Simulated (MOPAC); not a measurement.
# C6H10 (SMILES CC1CC=CC1) at PM7

Aim: the vertical ionisation energy of C6H10 at PM7, from 2 runs. 

The calculation is run with MOPAC 23.2.5.

9 further runs of the same task are left out: 2 that didn't finish, 7 set aside as unsound or not needed.

**1. The molecule**

The species is C6H10 (16 atoms), meant as a singlet with charge 0. As SMILES, `CC1CC=CC1`. Geometry: optimised at PM7. This is one conformer, not always the lowest.

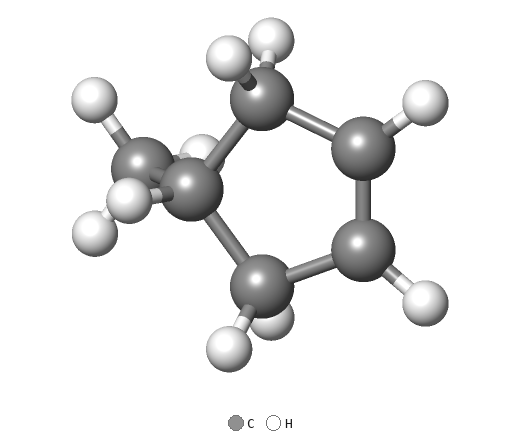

The structure, seen from a chosen angle (carbon grey, hydrogen white).

**2. The harmonic vibrations at PM7**

The input, job.mop:

```
THERMO FORCE PM7 AUX(PRECISION=6) THREADS=1
C6H10 charge 0
CC1CC=CC1
C     -0.453605 +1    -0.697187 +1     1.668785 +1
C      0.279423 +1     0.176347 +1     0.655677 +1
C      1.039176 +1    -0.676294 +1    -0.404002 +1
C      0.562658 +1    -0.156824 +1    -1.730372 +1
C     -0.378843 +1     0.785167 +1    -1.598308 +1
C     -0.703497 +1     1.068907 +1    -0.159448 +1
H      0.243523 +1    -1.335667 +1     2.223031 +1
H     -1.184125 +1    -1.353179 +1     1.180844 +1
H     -0.995615 +1    -0.088661 +1     2.401443 +1
H      1.005830 +1     0.826676 +1     1.189047 +1
H      2.130702 +1    -0.572872 +1    -0.292286 +1
H      0.817596 +1    -1.752059 +1    -0.296854 +1
H      0.974630 +1    -0.548933 +1    -2.641440 +1
H     -0.889539 +1     1.315875 +1    -2.379999 +1
H     -1.756400 +1     0.826214 +1     0.064777 +1
H     -0.572921 +1     2.135209 +1     0.086768 +1
```

Command:

```sh
$ mopac job.mop
```

job.out:

```text
MOPAC v23.2.5
PM7 CALCULATION RESULTS
[...]
           Empirical Formula: C6 H10  =    16 atoms
      MOLECULAR POINT GROUP   :   Cs
[...]
 DIPOLE           X         Y         Z       TOTAL
 POINT-CHG.    -0.361    -0.169    -0.280     0.487
 HYBRID        -0.119     0.013     0.022     0.122
 SUM           -0.480    -0.155    -0.258     0.567
          GRADIENT NORM =   0.10123
[...]
          ZERO POINT ENERGY      85.286 KCAL/MOL
[...]
 FREQUENCY            65.25         C  5 -- C  6         +10.4% (628.6%)      0.0%
[...]
 FREQUENCY           203.27         C  1 -- H  9         +31.4% (276.5%)      0.0%
[...]
 FREQUENCY          2751.53         C  3 -- H 11         +25.9% ( 50.1%)     96.8%
[...]
 FREQUENCY          2777.62         C  5 -- H 14         +48.9% ( 70.8%)     99.9%
[...]
 FREQUENCY          2782.24         C  1 -- H  8         +32.9% ( 55.1%)     95.7%
[...]
 FREQUENCY          2790.03         C  4 -- H 13         +47.8% ( 70.2%)     99.9%
[...]
   TEMP. (K)   PARTITION FUNCTION   H.O.F.    ENTHALPY  HEAT CAPACITY ENTROPY
                                   KCAL/MOL   CAL/MOLE    CAL/K/MOL  CAL/K/MOL
 298.00  VIB.     0.1271D+02                  2018.7229    16.4643    11.8267
         ROT.     0.1216D+06                   888.2803     2.9808    26.2484
         INT.     0.1546D+07                  2907.0032    19.4451    38.0751
         TRA.     0.7198D+27                  1480.4672     4.9680    39.1295
         TOT.                       -0.778    4387.4704    24.4131    77.2046
 200.00  VIB.     0.4467D+01                   791.7491     8.9680     6.9330
         ROT.     0.6687D+05                   596.1613     2.9808    25.0597
[...]
           FORCE CONSTANT IN CARTESIAN COORDINATES (Millidynes/A)
    ATOM   CHEMICAL       X               Y               Z
   NUMBER   SYMBOL  FORCE CONSTANT  FORCE CONSTANT  FORCE CONSTANT
      1       C        6.869003        6.449633        6.433262
      2       C        7.684216        6.455021        6.875194
      3       C        6.552246        6.536976        7.266374
      4       C        5.015692       12.361705        7.406847
      5       C        5.015495       11.602716        8.166034
      6       C        6.552517        7.539780        6.263298
      7       H        1.276434        1.281393        2.889146
      8       H        1.285301        1.380008        2.786173
      9       H        1.276959        3.595079        0.574935
     10       H        1.232169        1.618396        2.990443
[...]
 * JOB ENDED NORMALLY *
[...]
```

Run time: 0.28 s. Hardware: 1 thread of Arm Neoverse N1, shared host.

**3. The doublet cation: the energy at PM7**

The input, c6h10.mop:

```
UHF DOUBLET DISP 1SCF CHARGE=1 PM7 AUX(PRECISION=6) THREADS=1
PM7 energy

C     -0.453605 1    -0.697187 1     1.668785 1
C      0.279423 1     0.176347 1     0.655677 1
C      1.039176 1    -0.676294 1    -0.404002 1
C      0.562658 1    -0.156824 1    -1.730372 1
C     -0.378843 1     0.785167 1    -1.598308 1
C     -0.703497 1     1.068907 1    -0.159448 1
H      0.243523 1    -1.335667 1     2.223031 1
H     -1.184125 1    -1.353179 1     1.180844 1
H     -0.995615 1    -0.088661 1     2.401443 1
H      1.005830 1     0.826676 1     1.189047 1
H      2.130702 1    -0.572872 1    -0.292286 1
H      0.817596 1    -1.752059 1    -0.296854 1
H      0.974630 1    -0.548933 1    -2.641440 1
H     -0.889539 1     1.315875 1    -2.379999 1
H     -1.756400 1     0.826214 1     0.064777 1
H     -0.572921 1     2.135209 1     0.086768 1
```

Command:

```sh
$ mopac c6h10.mop
```

c6h10.out:

```text
MOPAC v23.2.5
PM7 CALCULATION RESULTS
[...]
           Empirical Formula: C6 H10  =    16 atoms
      MOLECULAR POINT GROUP   :   Cs
[...]
     SCF FIELD WAS ACHIEVED
[...]
                              SUM =        208.88155 KCAL/MOL = FINAL HEAT OF FORMATION
          TOTAL ENERGY            =       -862.80466 EV
          ELECTRONIC ENERGY       =      -3921.28455 EV
          CORE-CORE REPULSION     =       3058.47988 EV
          COSMO AREA              =        131.42 SQUARE ANGSTROMS
          COSMO VOLUME            =        123.29 CUBIC ANGSTROMS
          IONIZATION POTENTIAL    =         15.933972 EV
          ALPHA SOMO LUMO (EV)    =        -15.934 -6.015
          BETA  SOMO LUMO (EV)    =        -16.365 -8.682
          NO. OF ALPHA ELECTRONS  =         17
          NO. OF BETA  ELECTRONS  =         16
          MOLECULAR WEIGHT        =         82.1450         POINT GROUP:  Cs
[...]
                             CARTESIAN COORDINATES
   1    C       -0.453605000    -0.697187000     1.668785000
   2    C        0.279423000     0.176347000     0.655677000
   3    C        1.039176000    -0.676294000    -0.404002000
   4    C        0.562658000    -0.156824000    -1.730372000
   5    C       -0.378843000     0.785167000    -1.598308000
   6    C       -0.703497000     1.068907000    -0.159448000
   7    H        0.243523000    -1.335667000     2.223031000
   8    H       -1.184125000    -1.353179000     1.180844000
   9    H       -0.995615000    -0.088661000     2.401443000
  10    H        1.005830000     0.826676000     1.189047000
  11    H        2.130702000    -0.572872000    -0.292286000
  12    H        0.817596000    -1.752059000    -0.296854000
  13    H        0.974630000    -0.548933000    -2.641440000
[...]
              NET ATOMIC CHARGES AND DIPOLE CONTRIBUTIONS
  ATOM NO.   TYPE          CHARGE      No. of ELECS.   s-Pop       p-Pop
    1          C          -0.458685        4.4587     1.05594     3.40274
    2          C          -0.072012        4.0720     1.07213     2.99988
    3          C          -0.332917        4.3329     1.08247     3.25044
    4          C           0.100839        3.8992     1.15227     2.74689
    5          C           0.100830        3.8992     1.15227     2.74690
    6          C          -0.332899        4.3329     1.08248     3.25042
    7          H           0.177593        0.8224     0.82241
    8          H           0.159822        0.8402     0.84018
    9          H           0.177639        0.8224     0.82236
   10          H           0.173608        0.8264     0.82639
   11          H           0.223836        0.7762     0.77616
   12          H           0.231190        0.7688     0.76881
[...]
 DIPOLE           X         Y         Z       TOTAL
 POINT-CHG.     0.227     0.650    -3.017     3.094
 HYBRID        -0.029     0.026    -0.388     0.390
 SUM            0.199     0.676    -3.405     3.477
[...]
                    (S**2)  =    0.751967
[...]
 * JOB ENDED NORMALLY *
[...]
```

Wall time 0.04 s (1 thread of Arm Neoverse N1, shared host).

**4. Results**

Level: PM7.

```
                                          quantity           value
                     run 2, PM7: heat of formation   -0.8 kcal/mol
            run 2, PM7: lowest harmonic wavenumber         65 cm⁻¹
           run 2, PM7: highest harmonic wavenumber       2790 cm⁻¹
                     run 2, PM7: zero-point energy    356.8 kJ/mol
                      doublet cation: total energy    -31.70749 Eh
        doublet cation: HOMO energy (over α and β)       -15.93 eV
        doublet cation: LUMO energy (over α and β)        -8.68 eV
                 doublet cation: dispersion energy    -3.78 kJ/mol
                 doublet cation: heat of formation  208.9 kcal/mol
                              doublet cation: ⟨S²⟩           0.752
vertical ionisation energy (to the doublet cation)        9.092 eV
```

What this shows: The vertical ionisation energy comes to 9.09 eV (877 kJ/mol). All 42 modes (run 2, PM7) are real, so the shape is a minimum at this level.
